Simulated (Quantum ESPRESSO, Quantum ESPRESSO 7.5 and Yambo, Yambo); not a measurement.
**Excitons of MoS2 (2H monolayer): kernels and approximations**

Wanted: excitons and ε₂ of MoS2 (2H monolayer), with cost.

Calculated with Quantum ESPRESSO 7.5 and Yambo 5.3.0; PBE and many-body steps on it, plane waves.

## (1) The structure

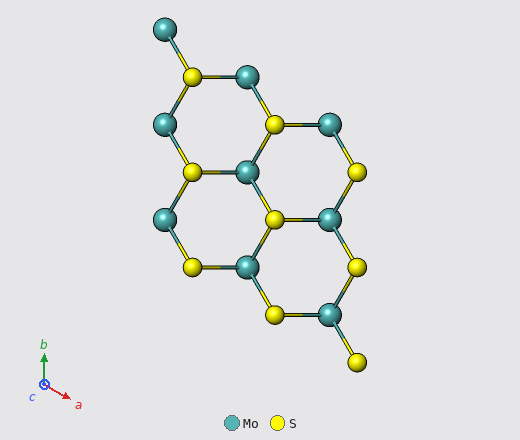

The starting structure, seen from above (molybdenum teal, sulfur yellow). 3×3×1 cells are drawn.

The cell holds 3 atoms: 1 Mo and 2 S. Cell: a = 3.185 Å, b = 3.185 Å, c = 16.000 Å, α = 90.0°, β = 90.0°, γ = 120.0°. Vacuum lies along c.

As a file:

```cif
data_structure
_symmetry_space_group_name_H-M 'P 1'
_symmetry_Int_Tables_number 1
_cell_length_a 3.1852
_cell_length_b 3.1852
_cell_length_c 16.0000
_cell_angle_alpha 90.000
_cell_angle_beta 90.000
_cell_angle_gamma 120.000
_cell_volume 140.58
loop_
_atom_site_label
_atom_site_type_symbol
_atom_site_fract_x
_atom_site_fract_y
_atom_site_fract_z
_atom_site_occupancy
Mo1 Mo 0.33333 0.66667 0.50000 1
S2 S 0.66667 0.33333 0.59769 1
S3 S 0.66667 0.33333 0.40231 1
```

The structure was relaxed with PBE. The runs that relaxed it are not among those shown.

## (2) Empty states on the mesh, 9×9×1 mesh, 79 bands

This step: Quantum ESPRESSO 7.5; DFT, PBE, plane waves, norm-conserving pseudopotentials.

The sums over transitions need many empty states on a uniform mesh; this step solves for them.

Contents of pw.in:

```
&control
  calculation = 'nscf'
  prefix = 'x'
  outdir = 'o'
  pseudo_dir = 'pseudo'
/
&system
  ibrav = 0
  nat = 3
  ntyp = 2
  ecutwfc = 72.0
  nbnd = 79
  force_symmorphic = .true.
/
&electrons
  conv_thr = 1e-9
  electron_maxstep = 80
  diago_full_acc = .true.
  diago_thr_init = 5e-6
/
ATOMIC_SPECIES
  Mo 95.95 Mo.upf
  S 32.06 S.upf
CELL_PARAMETERS angstrom
  3.1851812601 -0.0000000000 0.0000000000
  -1.5925906300 2.7584478869 0.0000000000
  0.0000000000 0.0000000000 16.0000000000
ATOMIC_POSITIONS crystal
  Mo 0.3333333333 0.6666666667 0.5000000000
  S 0.6666666667 0.3333333333 0.5976880399
  S 0.6666666667 0.3333333333 0.4023119601
K_POINTS automatic
  9 9 1 0 0 0
```

Command:

```bash
OMP_NUM_THREADS=1 mpirun -n 4 pw.x -nk 4 -in pw.in > pw.out
```

Log:

```text
Program PWSCF v.7.5 starts

     This program is part of the open-source Quantum ESPRESSO suite
     for quantum simulation of materials; please cite
         "P. Giannozzi et al., J. Phys.:Condens. Matter 21 395502 (2009);
         "P. Giannozzi et al., J. Phys.:Condens. Matter 29 465901 (2017);
         "P. Giannozzi et al., J. Chem. Phys. 152 154105 (2020);
     in publications or presentations arising from this work. More details at

     Atomic positions and unit cell read from directory:
     o/x.save/

     Message from routine setup:
[...]
26.6861  26.7720  27.5945  27.9935  28.3572  28.3680  28.4812  29.4342
    29.8909  30.1843  30.2934  30.6105  30.8878  31.3935  31.4450  31.5385
    31.7724  32.0025  32.2812  32.5514  32.7389  32.9175  33.3688

          k = 0.0000 0.3849 0.0000 (  9806 PWs)   bands (ev):

     [... further k-points ...]

     highest occupied, lowest unoccupied level (ev):     0.2653    1.9227

     XML data file, pseudopotentials, collected wavefunctions

=------------------------------------------------------------------------------=
   JOB DONE.
=------------------------------------------------------------------------------=
```

Wall time 26 s (4 MPI ranks of Arm Neoverse V1, shared host); peak memory 0.55 GiB; 1.7 min of CPU time.

This step gave:

| Item | Value |
| --- | --- |
| gap | 1.657 eV |
| k of the valence top | 0, 0, 0 |
| k of the conduction bottom | 0.3333, 0.3333, 0 |
| least direct gap | 1.676 eV |
| k points computed | 12 |
| lowest point of the top converged band, above the valence top | 32.21 eV |

On this mesh the gap is 1.657 eV.

The density comes from a self-consistent run that is not shown.

## (3) Conversion and set-up

This step: Yambo 5.3.0; conversion and set-up on PBE, plane waves, norm-conserving pseudopotentials.

The states are converted to the many-body program's format and the q mesh is built.

Command:

```bash
(cd o/x.save; p2y > p2y.log; mv SAVE ../..); yambo > setup.log
```

Log:

```text
 Yambo, version 5.3.0

 [02] CORE Variables Setup
 =========================

  [02.01] Unit cells
  ==================

  Cell kind             :  HCP
  Atoms in the cell     :  Mo  S
  number of Mo atoms    :  1
  number of S  atoms    :  2

  List of atomic masses
  Mass of Mo    :  95.95000
  Mass of S     :  32.06000

  List of atomic coordinates    : [cc]
  Mo1       : -0.23797E-09   3.4751       15.118      order 1
  S1       :   3.00956   1.73757  18.07147  order 2
  S2       :   3.00956   1.73757  12.16415  order 3

[...]
K/Q-points units:
 rlu = crystal or reduced units; cc = cartesian coordinates; iku = interal k-units

 Q [ 1]         [rlu]:  0.000000  0.000000  0.000000
 Q [ 2]         [rlu]:  0.14170E-16  0.11111       0.0000
 Q [ 3]         [rlu]:  0.28340E-16  0.22222       0.0000
[...]
Q [ 8]         [rlu]:  0.111111  0.333333  0.000000
 Q [ 9]         [rlu]:  0.111111  0.444444  0.000000
 Q [10]         [rlu]:  0.222222  0.222222  0.000000
 Q [11]         [rlu]:  0.222222  0.333333  0.000000
 Q [12]         [rlu]:  0.333333  0.333333  0.000000

  [03.01] X indexes
  =================

   [03.01.01] Sigma indexes
   ========================

 [06] Game Over & Game summary
```

## (4) Screening and self-energy, 9×9×1 mesh, 79 bands, screening to 129.3 eV

G0W0 replaces the xc potential by the self-energy, built once from these orbitals. Only a window of levels is corrected, while the sums run over the empty bands that the input names.

This step: G0W0 on PBE, plane waves, norm-conserving pseudopotentials.

Contents of gw1.in:

```
HF_and_locXC
gw0
dyson
ppa
em1d
rim_cut
rim_w
RandQpts= 3000000
RandGvec= 100 RL
CUTGeo= "slab z"
RandGvecW= 9 RL
EXXRLvcs= 72 Ry
VXCRLvcs= 288 Ry
Chimod= "HARTREE"
% BndsRnXp
 1 | 79 |
%
NGsBlkXp= 9.5 Ry
% LongDrXp
 1 | 1 | 0 |
%
% GbndRnge
 1 | 79 |
%
DysSolver= "n"
ExtendOut
PPAPntXp= 27.21138 eV
% QPkrange
 1 | 12 | 8 | 17 |
%
```

Command:

```bash
OMP_NUM_THREADS=1 mpirun -n 4 yambo -F gw1.in -J gw1 -C gw1 > gw1.log
```

Log:

```text
 Yambo, version 5.3.0

 [02] CORE Variables Setup
 =========================

  [... cell, symmetries and grids as in the set-up ...]

  [02.05] Energies & Occupations
  ==============================

  [X] === General ===
  [X] Electronic Temperature                        :  0.000000  0.000000 [eV K]
  [X] Bosonic    Temperature                        :  0.000000  0.000000 [eV K]
  [X] Finite Temperature mode                       : no
  [X] El. density                                   :  0.18495E+24 [cm-3]
[...]
Sc bands terminator                              : no
  Sx RL components                                 :   9759

  QP @ state[ 1 ] K range                          :   1  12
  QP @ state[ 1 ] b range                          :   8  17
  GF energies kind                                 : Perdew, Burke & Ernzerhof(X)+Perdew, Burke & Ernzerhof(C)
  GF WF`s kind                                     : Perdew, Burke & Ernzerhof(X)+Perdew, Burke & Ernzerhof(C)
  Xs energies kind                                 : Perdew, Burke & Ernzerhof(X)+Perdew, Burke & Ernzerhof(C)
  Xs WF`s kind                                     : Perdew, Burke & Ernzerhof(X)+Perdew, Burke & Ernzerhof(C)

 [14] Game Over & Game summary
```

Numbers from this step:

```yaml
g0w0_gap_on_the_mesh: 2.637 eV
starting_gap_on_the_mesh: 1.657 eV
k_of_the_valence_top: 0.3333, 0.3333, 0
k_of_the_conduction_bottom: 0.3333, 0.3333, 0
least_direct_g0w0_gap_on_the_computed_points: 2.637 eV
```

The gap on the mesh goes from 1.66 eV to 2.64 eV, a correction of +0.98 eV.

The gap opens by 0.980 eV; the next steps shift the empty bands rigidly by 0.962 eV, the correction at the start's least direct gap.

## (5) Excitons

Light makes an electron and a hole together. The Bethe-Salpeter equation adds their screened attraction and their exchange, in a window of bands around the gap.

This step: Bethe-Salpeter equation on PBE with a scissors shift, plane waves, norm-conserving pseudopotentials.

Contents of bse2.in:

```
optics
bss
bse
em1s
dipoles
rim_cut
rim_w
RandQpts= 3000000
RandGvec= 100 RL
CUTGeo= "slab z"
RandGvecW= 9 RL
Chimod= "HARTREE"
BSKmod= "SEX"
BSEmod= "resonant"
BSSmod= "d"
BSENGexx= 30 Ry
BSENGBlk= 6 Ry
% BSEQptR
 1 | 1 |
%
% BSEBands
 8 | 18 |
%
% BEnRange
 0 | 8 | eV
%
% BDmRange
 0.1 | 0.1 | eV
%
BEnSteps= 161
% BLongDir
 1 | 0 | 0 |
%
% BndsRnXs
 1 | 43 |
%
NGsBlkXs= 6 Ry
% LongDrXs
 1 | 1 | 0 |
%
% KfnQP_E
 0.962 | 1.0 | 1.0 |
%
WRbsWF
```

Command:

```bash
OMP_NUM_THREADS=1 mpirun -n 4 yambo -F bse2.in -J bse2 -C bse2 > bse2.log
```

Log:

```text
 Yambo, version 5.3.0

 [02] CORE Variables Setup
 =========================

  [... cell, symmetries and grids as in the set-up ...]

  [02.05] Energies & Occupations
  ==============================

  [X] === General ===
  [X] Electronic Temperature                        :  0.000000  0.000000 [eV K]
  [X] Bosonic    Temperature                        :  0.000000  0.000000 [eV K]
  [X] Finite Temperature mode                       : no
  [X] El. density                                   :  0.18495E+24 [cm-3]
  [X] Fermi Level                                   :  0.265295 [eV]

  [X] === Gaps and Widths ===
  [X] Conduction Band Min                           :  1.657368 [eV]
  [X] Valence Band Max                              :  0.000000 [eV]
  [X] Filled Bands                                  :  13
  [X] Empty Bands                                   :   14   79
  [X] Direct Gap                                    :  1.675666 [eV]
  [X] Direct Gap localized at k                     :  12
  [X] Indirect Gap                                  :  1.657368 [eV]
  [X] Indirect Gap between kpts                     :   1  12
  [X] Last valence band width                       :  0.962486 [eV]
  [X] 1st conduction band width                     :  1.095029 [eV]

 [03] Transferred momenta grid and indexing
 ==========================================

 [BZ sampling] Q-grid is User defined and/or read from the database

 IBZ Q-points                                      :  12
 BZ  Q-points                                      :   81

 K/Q-points units:
 rlu = crystal or reduced units; cc = cartesian coordinates; iku = interal k-units

 Q [ 1]         [rlu]:  0.000000  0.000000  0.000000
 Q [ 2]         [rlu]:  0.14170E-16  0.11111       0.0000
 Q [ 3]         [rlu]:  0.28340E-16  0.22222       0.0000
 Q [ 4]         [rlu]:  0.42510E-16  0.33333       0.0000
 Q [ 5]         [rlu]:  0.56679E-16  0.44444       0.0000
 Q [ 6]         [rlu]:  0.111111  0.111111  0.000000
 Q [ 7]         [rlu]:  0.111111  0.222222  0.000000
 Q [ 8]         [rlu]:  0.111111  0.333333  0.000000
 Q [ 9]         [rlu]:  0.111111  0.444444  0.000000
 Q [10]         [rlu]:  0.222222  0.222222  0.000000
 Q [11]         [rlu]:  0.222222  0.333333  0.000000
 Q [12]         [rlu]:  0.333333  0.333333  0.000000

  [03.01] X + BSE indexes
  =======================

   [03.01.01] Sigma indexes
   ========================

 [04] Coloumb potential Random Integration (RIM)
 ===============================================

 Performing RIM of v_slab

  [04.01] RIM initialization
  ==========================

  * Diagonal components only detected *

  8 x (sBL volume)        :  0.025824 [a.u.]
  sBZ random points       :  3000000
  Points outside the sBZ  :  24000829
  RL volume               :  0.261471 [a.u.]
  Integrated volume       :  0.261462 [a.u.]

  [04.02] RIM integrals
  =====================

  Gamma point sphere radius             :  0.031447 [a.u.]
  Points outside the sphere             :  2398884
  [Int_sBZ(q=0) 1/q^2]*(Vol_sBZ)^(-1/3) =:  7.374896
                                 should be <:  7.795600

  Summary of Coulomb integrals for non-metallic bands |Q|[au] RIM/Bare

  Q [1] 0.100000E-4 0.946033 * Q [2] 0.133929 0.950002
  Q [6] 0.231971 1.008643 * Q [3] 0.267857 1.013423
  Q [7] 0.354342 1.014362 * Q [4] 0.401786 1.012869
  Q [10] 0.463943 1.010567 * Q [8] 0.482887 1.009963
  Q [5] 0.535715 1.008388 * Q [11] 0.583782 1.007141
  Q [9] 0.613738 1.006517 * Q [12] 0.695914 1.005079
  Non-periodic chartesian directions : none
  Optical renormalization            :  30.23562 [au]
  Polarizability dimension           : length

 [05] Coloumb potential CutOffslab
 =================================

 Cut directionsZ
 Slab Cutoff:Z
 Symmetry test passed : yes

 [WARNING] [Xs] User bands 1-43 break level degeneracy

 [06] External/Internal QP corrections
 =====================================

 [QP_apply] Action to be applied: USER defined scissor

  [06.01]  QP corrections report
  ==============================

[...]
[WR./bse2//ndb.em1s]------------------------------------------------------------
  Brillouin Zone Q/K grids (IBZ/BZ)                :   12   81   12   81
  RL vectors                                       :  12105 [WF]
  Coulomb cutoff potential                         : slab z
  Electronic Temperature                           :  0.000000 [K]
  Bosonic    Temperature                           :  0.000000 [K]
  Static diel. fun.  energies                      : Perdew, Burke & Ernzerhof(X)+Perdew, Burke & Ernzerhof(C)
  wavefunctions                                    : Perdew, Burke & Ernzerhof(X)+Perdew, Burke & Ernzerhof(C)
  Global Gauge                                     : length
  X matrix size                                    :  269
  X band range                                     :    1   43
  X e/h energy range                               : -1.000000 -1.000000 [eV]
  X Time ordering                                  : T
  X Hxc Kernel                                     : HARTREE
  X Drude frequency                                :  0.000000  0.000000
  X poles                                          :  100.0000 [o/o]
  RL vectors in the sum                            :  12105
  [r,Vnl] included                                 : yes
  Field direction                                  :  0.707107E-5  0.707107E-5   0.00000
  BZ energy Double Grid                            : no
  BZ energy DbGd points                            : 0
  BZ Q point size factor                           : -1.000000
  X Optical Averaged directions                    : none

 [09] Bethe Salpeter Equation driver
 ===================================

 [WARNING] Coulomb cutoff at q=0. Default/Suggested Lkind= bar

  [09.01] Bethe Salpeter Equation @q1
  ===================================

   [09.01.01] Transition pre-analysis @q1
   ======================================

   [09.01.02] Transition Groups build-up @q1
   =========================================

   [BSK] Transition groups (total):  24
   [BSK] Size (resonant):  2430
   [BSK]         (total):  2430
   [BSK] N. of matrices :  1

   [09.01.03] Loading Dipoles @q1
   ==============================

   [09.01.04] Independent Particles properties @q1
   ===============================================

   Optical renormalization       :  30.23562 [a.u.]
   Polarizability dimension      : length

   ==========================================================

   [BSE] Exchange components :  2633
   [BSE] Correlation components :   269   815

    [09.01.05.01] RIM-W interpolation
    =================================

    [WARNING] RIM-W works only for 2D semiconductors with slab cutoff
    Found compatible q grid: 2D
    q_min[ 1 ]:  0.11111      0.32978E-11   0.0000     [rlu]
     0.111111  0.055556  0.000000 [iku]
    q_min[ 2 ]:  0.14170E-16  0.11111       0.0000     [rlu]
     0.14170E-16  0.11111       0.0000     [iku]
    G-vectors :   9
    G-vectors loaded:   63
    Number of interpolated frequencies:  1

    Evaluating coefficients q = 0

    [09.01.05.02] RIM-W integrals
    =============================

    8 x (sBL volume)        :  0.025824 [a.u.]
    sBZ random points       :  3000000
    Points outside the sBZ  :  24000829
    RL volume               :  0.261471 [a.u.]
    Integrated volume       :  0.261462 [a.u.]

    [09.01.05.03] RIM integrals
    ===========================

    Comparison between head Wc = W - v averages: < Wc > [au] RIM-W/RIM

     < -Wc [Q = 1] > 0.289807E-1 0.440001E-4 * < -Wc [Q = 2] > 0.005273 0.005154
     < -Wc [Q = 3] > 0.001087 0.001071 * < -Wc [Q = 4] > 0.391253E-3 0.387792E-3
     < -Wc [Q = 5] > 0.182513E-3 0.181481E-3 * < -Wc [Q = 6] > 0.001542 0.001513
     < -Wc [Q = 7] > 0.540786E-3 0.535320E-3 * < -Wc [Q = 8] > 0.241842E-3 0.240398E-3
     < -Wc [Q = 9] > 0.125705E-3 0.125185E-3 * < -Wc [Q = 10] > 0.269503E-3 0.267889E-3
     < -Wc [Q = 11] > 0.145181E-3 0.144621E-3 * < -Wc [Q = 12] > 0.884086E-4 0.881614E-4

    Comparison between head Wc = W - v averages: < Wc > [au] RIM-W/RIM

     < -Wc [G = 1,G`=0] > 0.289807E-1 0.440001E-4 * < -Wc [G = 2,G`=0] >-0.001409 0.000000
     < -Wc [G = 3,G`=0] >-0.001409 0.000000 * < -Wc [G = 4,G`=0] > 0.270447E-6  0.00000
     < -Wc [G = 5,G`=0] > 0.270447E-6  0.00000 * < -Wc [G = 6,G`=0] > 0.103215E-3  0.00000
     < -Wc [G = 7,G`=0] > 0.103215E-3  0.00000 * < -Wc [G = 8,G`=0] >-0.158688E-4  0.00000
     < -Wc [G = 9,G`=0] >-0.158688E-4  0.00000

    [09.01.05.04] Screened interaction header I/O
    =============================================

    [09.01.05.05] Main kernel loop
    ==============================

    [09.01.05.06] Wave-Function Phases
    ==================================

    [BSE] WF phases found       :  84.72222 [o/o]

   [09.01.06] BSE solver(s) @q1
   ============================

   [09.01.07] Diago Solver @q1
   ===========================

 [12] Game Over & Game summary
```

Numbers from this step:

```yaml
transitions_in_the_window: 2430
direct_gap_of_the_transition_levels: 2.638 eV
lowest_state: 1.945 eV
first_strong_exciton_over_a_fiftieth_of_the_strongest_listed: 1.945 eV
binding_of_the_lowest_state_below_the_direct_gap: 0.6925 eV
```

The lowest state lies at 1.945 eV, 0.693 eV under the direct gap.

Lines within 3 meV are set at the lowest of them, and the highest group, which the list may cut short, is left out; lines within 3 meV are set at the lowest of them, and the highest group, which the list may cut short, is left out. Exciton lines, with heights relative to the strongest:

| position (eV) | lines merged | strength, relative |
| --- | --- | --- |
| 1.945 | 2 | 74 |
| 2.538 | 1 | 0.2 |
| 2.542 | 2 | 90 |
| 2.589 | 2 | 0.1 |
| 2.598 | 1 | 0.0 |
| 2.626 | 2 | 6.9 |
| 2.646 | 2 | 0.0 |
| 2.657 | 2 | 0.9 |
| 2.785 | 2 | 100 |
| 2.799 | 1 | 0.5 |
| 2.804 | 2 | 74 |
| 2.828 | 1 | 0.0 |
| 2.837 | 1 | 0.0 |
| 2.842 | 1 | 0.0 |

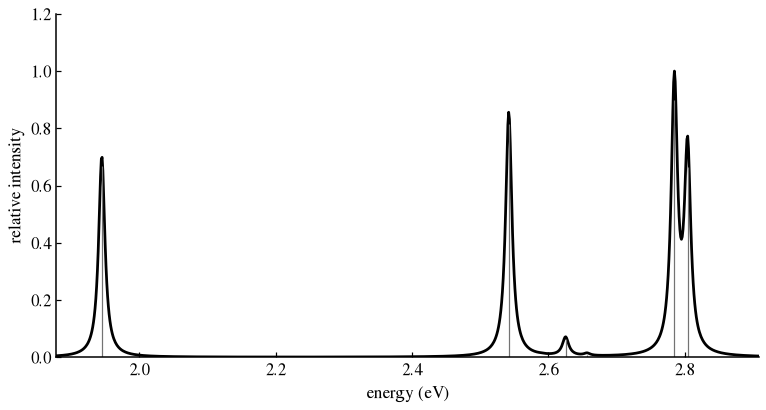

The exciton spectrum, broadened with Lorentzians of width 0.011 eV; bars mark the lines.

The Im polarisability of the sheet has structure finer than the step of the table below, so its rows give means over 0.5 eV, whole bins alone (the curve runs from 0 to 8 eV). Peaks (eV: height): BSE 1.95: 10.6, 3.00: 38.1, 3.60: 21.1, 4.20: 19.0, 5.25: 12.3, 6.10: 8.90; no electron-hole interaction 2.65: 8.48, 3.30: 18.8, 3.80: 35.0, 4.95: 19.5, 5.30: 18.1, 6.00: 17.2, 6.80: 10.4.

Sheet polarisability (bohr); field along x; broadening 0.1 eV; transition window only. Limits: finite bands, cutoff and mesh; no spin-orbit coupling; exciton not shown settled in the k mesh. Im polarisability of the sheet against photon energy; means over each step:

| photon energy (eV) | BSE | no electron-hole interaction |
| --- | --- | --- |
| 0.5 | 0.278 | 0.148 |
| 1.0 | 0.466 | 0.206 |
| 1.5 | 1.26 | 0.317 |
| 2.0 | 6.03 | 0.625 |
| 2.5 | 13.6 | 4.08 |
| 3.0 | 33.5 | 5.27 |
| 3.5 | 17.0 | 20.7 |
| 4.0 | 14.9 | 23.4 |
| 4.5 | 12.9 | 12.8 |
| 5.0 | 8.00 | 14.7 |
| 5.5 | 6.56 | 11.9 |
| 6.0 | 7.16 | 12.1 |
| 6.5 | 5.89 | 6.47 |
| 7.0 | 3.96 | 9.22 |
| 7.5 | 3.08 | 5.47 |

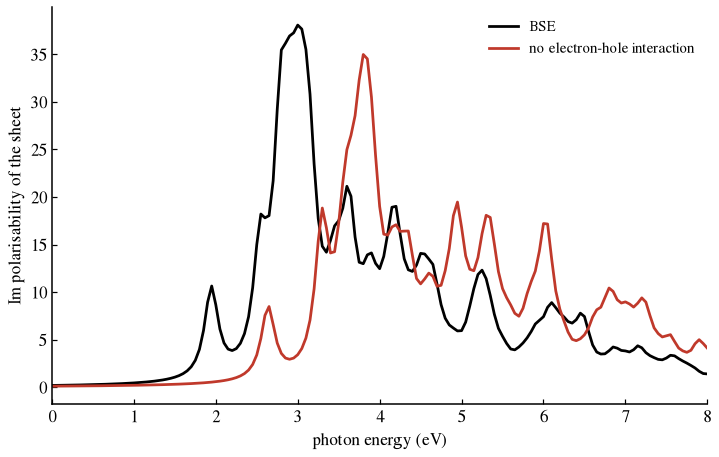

Im polarisability of the sheet against photon energy.

(Part 1 of 3 ends here.)

[Paths, hosts, dates, memory and timing lines, banners, echoed tables and standing remarks are left out of the program output.]

[Logs are printed without paths, hosts, clocks, repeated set-up lines and the standing remarks that a program may print on its own settings, such as how far it seeks lower states.]

[Runs of the session that timed out or met a known fault of the program may be left out.]

[Hosts, paths, dates, database ids (printed as entryN), source tags and the programs' standing remarks are cut or masked in the printed files.]
